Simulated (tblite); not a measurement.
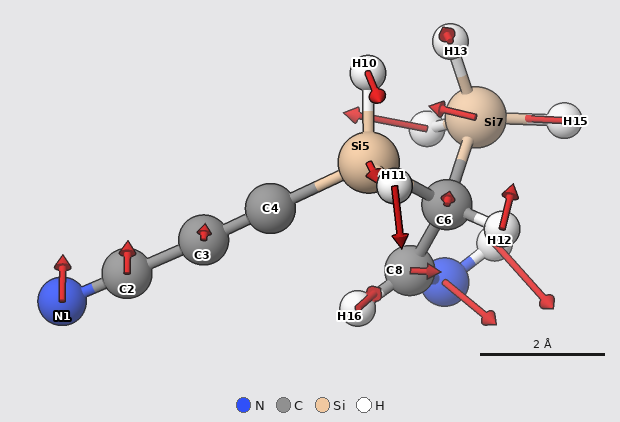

A relaxation of C$_{5}$H$_{8}$N$_{2}$Si$_{2}$. The starting structure is drawn; red arrows show the displacements, at their true length. The two geometries are superimposed by the best rigid fit.

A ball-and-stick model, seen from a free direction.

These are results of GFN2-xTB geometry optimisation, gas phase in tblite 0.8.0, not measurements. 

Question: Atoms of which element are displaced furthest, and by how much?

Answer: Hydrogen: up to 2.13 Å, against 1.47 Å for nitrogen.

Question: Describe the change and its energy.

Answer: Over 200 geometry steps the energy falls by 1.011 eV. The largest move after the best rigid fit is that of an H atom, 2.13 Å. Largest moves by element: H 2.13 Å, N 1.47 Å, Si 0.86 Å, C 0.61 Å. Among the contacts that change: C–Si 1.869 → 1.911 Å, C–Si 1.813 → 1.853 Å, C–N 1.296 → 1.256 Å, H–N 1.055 → 1.021 Å. Among the angles between lasting bonds that change: C–C–N 115.7° → 128.4°, C–C–H 123.8° → 115.6°, Si–C–Si 106.2° → 113.7°. Among other motions, groups turn about C–C by about 80°, C–Si by about 45°, C–Si by about 45°.

Run time: the GFN2-xTB geometry optimisation behind this (17 atoms in its input) took 1.4 s (wall time) on one thread of Arm Neoverse V2, with a peak memory of 0.24 GiB. The host was shared, so the time is rough.
